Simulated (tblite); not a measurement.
**C2H5NSi (SMILES CC1=N[SiH2]1) at GFN2-xTB**

What is the electronic atomisation energy of C2H5NSi at GFN2-xTB? 

The results are computed with tblite 0.8.0.

17 further runs of the same task are left out: 17 set aside as unsound or not needed.

## (1) The system as given

C2H5NSi has 9 atoms, charge 0, and is taken as a singlet. As SMILES, `CC1=N[SiH2]1`. The shape was relaxed beforehand at GFN2-xTB.

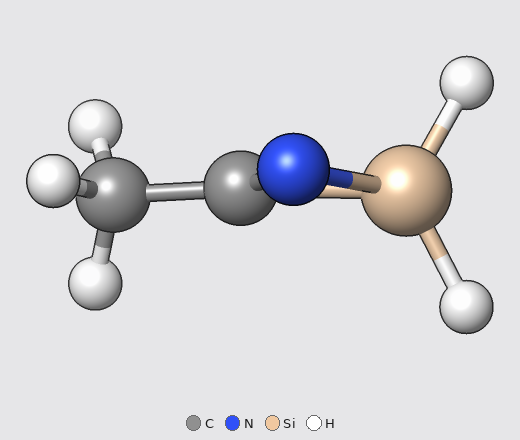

The structure, seen from a chosen angle (carbon grey, nitrogen blue, silicon light orange, hydrogen white).

## (2) Vibrational wavenumbers at GFN2-xTB

The input, input.xyz:

```xyz
9

C     -0.013084     1.121088    -0.996887
C      0.210427     0.037303    -0.033212
N      1.273166    -0.504300     0.452738
Si    -0.173978    -1.300047     1.155133
H     -0.588402     0.742382    -1.841635
H     -0.596936     1.911167    -0.524736
H      0.933327     1.527878    -1.352115
H     -0.517995    -2.603221     0.632780
H     -0.526536    -0.932239     2.507913
```

The input, calc.py:

```python
"""GFN2-xTB harmonic vibrations"""
import json
import numpy as np
from tblite.interface import Calculator
from tblite.interface import symbols_to_numbers
from ase.data import atomic_masses

symbols = list(map(str, np.loadtxt("input.xyz", skiprows=2, usecols=0, dtype=str, ndmin=1)))
numbers = np.array(symbols_to_numbers(symbols))
positions = np.loadtxt("input.xyz", skiprows=2, usecols=(1, 2, 3), ndmin=2) / 0.52917721

calculator = Calculator("GFN2-xTB", numbers, positions, charge=0, uhf=0)
calculator.set("verbosity", 0)
calculator.set("accuracy", 0.01)
wfn = calculator.singlepoint()
h = 0.005  # bohr
n = positions.size
H, D = np.zeros((n, n)), np.zeros((n, 3))
for a in range(n):
    g, d = [], []
    for sign in (1, -1):
        x = positions.ravel().copy()
        x[a] += sign * h
        calculator.update(x.reshape(-1, 3))
        y = calculator.singlepoint()
        g.append(y.get('gradient').ravel())
        d.append(y.get('dipole'))
    H[a], D[a] = (g[0] - g[1]) / (2 * h), (d[0] - d[1]) / (2 * h)
mass = np.repeat(atomic_masses[numbers], 3)
H = (H + H.T) / 2 / np.sqrt(np.outer(mass, mass))
# project out translations and rotations
com = positions - atomic_masses[numbers] @ positions / atomic_masses[numbers].sum()
T = [np.tile(v, len(numbers)) for v in np.eye(3)] + [np.cross(com, v).ravel() for v in np.eye(3)]
U, sv, _ = np.linalg.svd((np.array(T) * np.sqrt(mass)).T)
Q = U[:, (sv > 1e-3 * sv.max()).sum():]
w, V = np.linalg.eigh(Q.T @ H @ Q)
freq = np.sign(w) * np.sqrt(np.abs(w)) * 5140.487
inten = (((Q @ V).T / np.sqrt(mass)) @ D) ** 2
inten = inten.sum(axis=1) * 974.88
print(f"E = {wfn.get('energy'):.8f} Eh, max gradient {np.abs(wfn.get('gradient')).max():.2e} Eh/bohr")
print("mode   frequency/cm^-1   IR/(km/mol)")
for i, (v, s) in enumerate(zip(freq, inten), 1):
    print(f"{i:4d} {v:14.2f} {s:14.3f}")
zpe = freq[freq > 0].sum() / 2 / 219474.63
print(f"imaginary modes: {(freq < -10).sum()}, zero-point energy {zpe:.6f} Eh = {zpe * 2625.4996:.4f} kJ/mol")
out = {k: np.asarray(wfn.get(k)).tolist() for k in ("energy", "gradient", "charges", "dipole", "orbital-energies", "orbital-occupations")}
out.update(symbols=symbols, positions=(positions * 0.529177210903).tolist(), frequencies=freq.tolist(), intensities=inten.tolist(), zpe=zpe)
json.dump(out, open("results.json", "w"))
```

Launch:

```
$ python calc.py
```

The program printed:

```text
E = -11.40160758 Eh, max gradient 3.00e-05 Eh/bohr
mode   frequency/cm^-1   IR/(km/mol)
   1          81.34          0.006
   2         260.57         17.883
   3         269.47          0.543
   4         454.03         16.912
   5         467.38         42.657
   6         537.73        101.692
   7         655.68          6.456
   8         755.94         62.415
   9         764.62        155.310
  10         979.38          3.664
  11         992.49          2.289
  12        1194.26        101.714
  13        1368.67         11.605
  14        1449.75         14.307
  15        1450.63         10.578
  16        1656.08        112.916
  17        2405.89        469.672
  18        2416.94         98.843
  19        2998.60         13.641
  20        3002.44         21.447
  21        3008.37          9.829
imaginary modes: 0, zero-point energy 0.061898 Eh = 162.5142 kJ/mol
```

Wall time 0.51 s (1 thread of Intel Xeon at 2.70GHz, shared host).

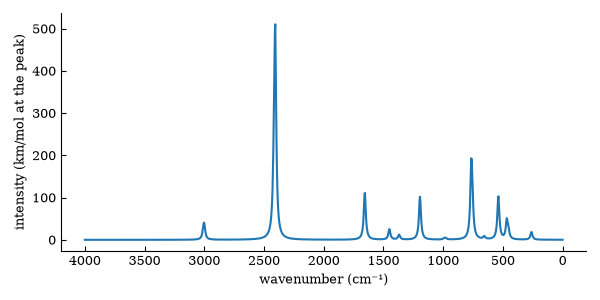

Harmonic infrared spectrum, unscaled, lines broadened by 10 cm⁻¹.

## (3) The C atom: a single-point energy at GFN2-xTB

The input, xtb_job.py:

```python
"""GFN2-xTB single point"""
import json
import numpy as np
from tblite.interface import Calculator

symbols = ["C"]
numbers = np.array([6])
positions = np.array([
    [0.000000, 0.000000, 0.000000],
]) / 0.52917721

calculator = Calculator("GFN2-xTB", numbers, positions, charge=0, uhf=2)
calculator.set("accuracy", 0.1)
calculator.add("spin-polarization", 1.0)
res = calculator.singlepoint()

print(f"Energy: {res.get('energy') * 2625.4996:.8f} kJ/mol")
eps = np.atleast_2d(res.get("orbital-energies")) * 27.211386
occ = np.atleast_2d(res.get("orbital-occupations"))
filled = occ.sum(axis=0) if eps.shape[0] == 1 else occ[0]
homo = np.nonzero(filled > 0.5)[0].max()
print("  MO   occupation   energy/eV")
for i in range(max(0, homo - 4), min(eps.shape[1], homo + 5)):
    print(f"{i + 1:4d} {filled[i]:10.4f} {eps[0, i]:12.4f}")
mu = res.get("dipole") * 2.541746
print(f"dipole: {np.linalg.norm(mu):.4f} D, components " + " ".join(f"{c:.4f}" for c in mu))
q = res.get("charges")
print("Charges:", " ".join(f"{s}{i + 1}={c:+.4f}" for i, (s, c) in enumerate(zip(symbols, q))))
out = {k: np.asarray(res.get(k)).tolist() for k in ("energy", "gradient", "charges", "dipole", "orbital-energies", "orbital-occupations")}
out.update(symbols=symbols, positions=(positions * 0.529177210903).tolist())
json.dump(out, open("results.json", "w"))
```

Launch:

```
$ python xtb_job.py
```

The program printed:

```text
------------------------------------------------------------
  cycle        total energy    energy error   density error
------------------------------------------------------------
      1     -1.838646371365  -1.8386464E+00   5.2223297E-01
      2     -1.838646371365   0.0000000E+00   3.1333978E-01
      3     -1.838646371365   0.0000000E+00   1.8798507E-05
      4     -1.838646371365   0.0000000E+00   8.7722993E-14
------------------------------------------------------------

 total:                                   0.001 sec
Energy: -4827.36531256 kJ/mol
  MO   occupation   energy/eV
   1     1.0000     -20.1878
   2     0.6667     -14.1114
   3     0.6667     -14.1114
   4     0.6667     -14.1114
dipole: 0.0000 D, components 0.0000 0.0000 0.0000
Charges: C1=+0.0000
```

Wall time 0.33 s (1 thread of Intel Xeon at 2.70GHz, shared host).

## (4) The H atom: the energy at GFN2-xTB

The input, run.py:

```python
import json
import numpy as np
from tblite.interface import Calculator

symbols = ["H"]
numbers = np.array([1])
positions = np.array([  # bohr
    [0.000000, 0.000000, 0.000000],
])

calculator = Calculator("GFN2-xTB", numbers, positions, charge=0, uhf=1)
calculator.set("accuracy", 0.1)
calculator.add("spin-polarization", 1.0)
wfn = calculator.singlepoint()

print(f"E(total): {wfn.get('energy'):.8f} Eh")
eps = np.atleast_2d(wfn.get("orbital-energies")) * 27.211386
occ = np.atleast_2d(wfn.get("orbital-occupations"))
filled = occ.sum(axis=0) if eps.shape[0] == 1 else occ[0]
homo = np.nonzero(filled > 0.5)[0].max()
print("  MO   occupation   energy/eV")
for i in range(max(0, homo - 4), min(eps.shape[1], homo + 5)):
    print(f"{i + 1:4d} {filled[i]:10.4f} {eps[0, i]:12.4f}")
mu = wfn.get("dipole") * 2.541746
print(f"dipole: {np.linalg.norm(mu):.4f} D, components " + " ".join(f"{c:.4f}" for c in mu))
q = wfn.get("charges")
print("Charges:", " ".join(f"{s}{i + 1}={c:+.4f}" for i, (s, c) in enumerate(zip(symbols, q))))
out = {k: np.asarray(wfn.get(k)).tolist() for k in ("energy", "gradient", "charges", "dipole", "orbital-energies", "orbital-occupations")}
out.update(symbols=symbols, positions=(positions * 0.529177210903).tolist())
json.dump(out, open("results.json", "w"))
```

Launch:

```
$ python run.py
```

The program printed:

```text
------------------------------------------------------------
  cycle        total energy    energy error   density error
------------------------------------------------------------
      1    -0.4292952639310  -4.2929526E-01   2.2360680E-01
      2    -0.4292952639310   0.0000000E+00   1.3416408E-01
      3    -0.4292952639310   0.0000000E+00   8.0490398E-06
      4    -0.4292952639310   0.0000000E+00   6.2559861E-15
------------------------------------------------------------

 total:                                   0.001 sec
E(total): -0.42929526 Eh
  MO   occupation   energy/eV
   1     1.0000     -12.6562
dipole: 0.0000 D, components 0.0000 0.0000 0.0000
Charges: H1=+0.0000
```

It took 0.25 s on 1 thread of Intel Xeon at 2.70GHz, shared host.

## (5) The N atom: the energy at GFN2-xTB

The input, script.py:

```python
# GFN2-xTB single point
import json
import numpy as np
from tblite.interface import Calculator

symbols = ["N"]
numbers = np.array([7])
positions = np.array([
    [0.000000, 0.000000, 0.000000],
]) / 0.529177210903

tb = Calculator("GFN2-xTB", numbers, positions, charge=0, uhf=3)
tb.set("verbosity", 0)
tb.set("accuracy", 0.1)
tb.add("spin-polarization", 1.0)
sp = tb.singlepoint()

print(f"Total energy: {sp.get('energy') * 27.211386:.8f} eV")
eps = np.atleast_2d(sp.get("orbital-energies")) * 27.211386
occ = np.atleast_2d(sp.get("orbital-occupations"))
filled = occ.sum(axis=0) if eps.shape[0] == 1 else occ[0]
homo = np.nonzero(filled > 0.5)[0].max()
print("  MO   occupation   energy/eV")
for i in range(max(0, homo - 4), min(eps.shape[1], homo + 5)):
    print(f"{i + 1:4d} {filled[i]:10.4f} {eps[0, i]:12.4f}")
mu = sp.get("dipole") * 2.541746
print(f"dipole: {np.linalg.norm(mu):.4f} D, components " + " ".join(f"{c:.4f}" for c in mu))
q = sp.get("charges")
print("Charges:", " ".join(f"{s}{i + 1}={c:+.4f}" for i, (s, c) in enumerate(zip(symbols, q))))
out = {k: np.asarray(sp.get(k)).tolist() for k in ("energy", "gradient", "charges", "dipole", "orbital-energies", "orbital-occupations")}
out.update(symbols=symbols, positions=(positions * 0.529177210903).tolist())
json.dump(out, open("results.json", "w"))
```

Launch:

```
$ python script.py
```

The program printed:

```text
Total energy: -74.02447108 eV
  MO   occupation   energy/eV
   1     1.0000     -18.8617
   2     1.0000     -14.7496
   3     1.0000     -14.7496
   4     1.0000     -14.7496
dipole: 0.0000 D, components 0.0000 0.0000 0.0000
Charges: N1=+0.0000
```

Run time: 0.29 s. Hardware: 1 thread of Intel Xeon at 2.70GHz, shared host.

## (6) The Si atom: a single-point energy at GFN2-xTB

The input, script.py:

```python
import json
import numpy as np
from ase import Atom, Atoms
from tblite.ase import TBLite
from ase.units import kcal, mol as mol_
from ase.units import Debye

atoms = Atoms([
    Atom("Si", (0.000000, 0.000000, 0.000000)),
])
start = atoms.get_positions()

atoms.calc = TBLite(
    method="GFN2-xTB",
    multiplicity=3,
    accuracy=0.1,
    spin_polarization=1.0,
    verbosity=0,
)
print(f"Potential energy: {atoms.get_potential_energy() / (kcal / mol_):.6f} kcal/mol")
print(f"Dipole: {np.linalg.norm(atoms.get_dipole_moment()) / Debye:.4f} D")
print("Charges:", np.round(atoms.get_charges(), 4))
json.dump(dict(energy=atoms.get_potential_energy(), forces=atoms.get_forces().tolist(), dipole=atoms.get_dipole_moment().tolist(), charges=atoms.get_charges().tolist(),
               symbols=atoms.get_chemical_symbols(), start=start.tolist(), final=atoms.positions.tolist()), open("results.json", "w"))
```

Launch:

```
$ python script.py
```

The program printed:

```text
Potential energy: -1002.986005 kcal/mol
Dipole: 0.0000 D
Charges: [-0.]
```

It took 0.3 s on 1 thread of Intel Xeon at 2.70GHz, shared host.

## (7) What came out

At GFN2-xTB:

| quantity | value |
| --- | --- |
| molecule: total energy | -11.40161 Eh |
| molecule: dipole moment | 2.74 D |
| molecule: HOMO energy | -8.95 eV |
| molecule: LUMO energy | -6.54 eV |
| molecule: HOMO–LUMO gap | 2.41 eV |
| molecule: largest force on an atom | 0.002 eV/Å |
| molecule: lowest harmonic wavenumber | 81 cm⁻¹ |
| molecule: highest harmonic wavenumber | 3008 cm⁻¹ |
| molecule: zero-point energy | 162.5 kJ/mol |
| C atom: total energy | -1.83865 Eh |
| C atom: dipole moment | 0.00 D |
| C atom: HOMO energy (as the program lists it) | -14.11 eV |
| C atom: largest force on an atom | 0.000 eV/Å |
| H atom: total energy | -0.42930 Eh |
| H atom: dipole moment | 0.00 D |
| H atom: HOMO energy (as the program lists it) | -12.66 eV |
| H atom: largest force on an atom | 0.000 eV/Å |
| N atom: total energy | -2.72035 Eh |
| N atom: dipole moment | 0.00 D |
| N atom: HOMO energy (as the program lists it) | -14.75 eV |
| N atom: largest force on an atom | 0.000 eV/Å |
| Si atom: total energy | -1.59836 Eh |
| Si atom: dipole moment | 0.00 D |
| Si atom: largest force on an atom | 0.000 eV/Å |
| electronic atomisation energy | 34.263 eV |

**Reading.** Taking the molecule apart into free atoms costs 34.26 eV (3306 kJ/mol), before zero-point energy and without spin-orbit coupling. Tight-binding and semi-empirical models aren't fitted to free atoms, so this value can be far from the true one. All 21 modes (molecule) are real, so the shape is a minimum at this level.
